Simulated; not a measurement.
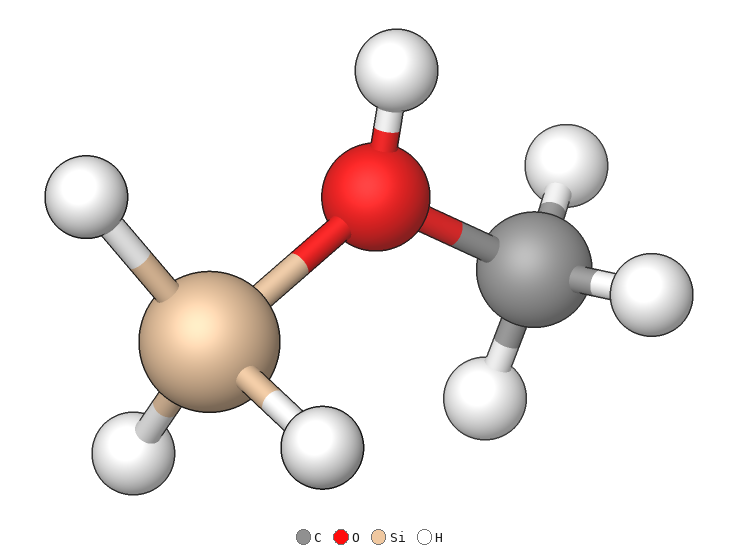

Charge +1, singlet. The computed structure is the end point of a PBE0-D4/def2-TZVP optimisation. No frequency run is at hand to confirm it as a minimum. Method: RKS B3LYP-D4/def2-TZVPP.

What does the calculation give?

The species is CH₇OSi⁺.
- dispersion correction: −18.3 kJ/mol

Run time: the B3LYP-D4/def2-TZVPP run behind this (10 atoms in its input) took 3.3 s of wall time on 2 threads of Arm Neoverse V1. The host was shared, so the time is rough. The program was a development build.
